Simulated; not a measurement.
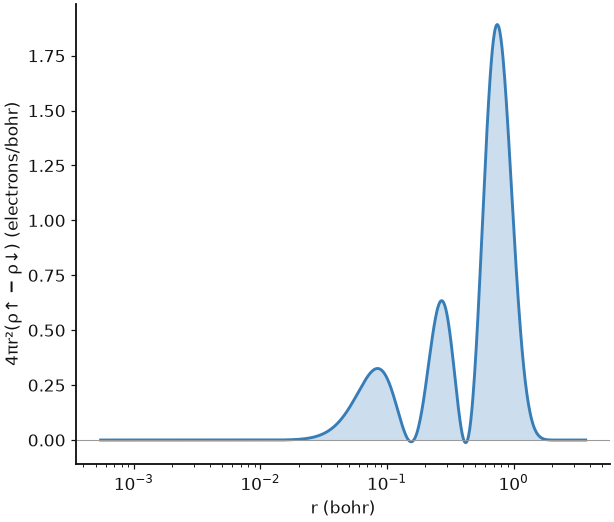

The U²¹⁺ ion; electrons: [Xe] 4f14 5d1 6s2 (high spin). Computed with the in-house radial solver: scalar-relativistic Kohn-Sham, PBEsol, spin-polarised, spherical densities, finite nucleus.

The plot shows the radial spin density.

Question: Describe it and give its main numbers.

Answer: The curve integrates to 1 unpaired electron, held by 5d (+1). Its largest value, 1.89 electrons/bohr, lies near r = 0.74 bohr. Regions of the opposite sign are negligible.

Time and hardware: the run behind this took 0.22 s of wall time on one thread (processor not recorded).
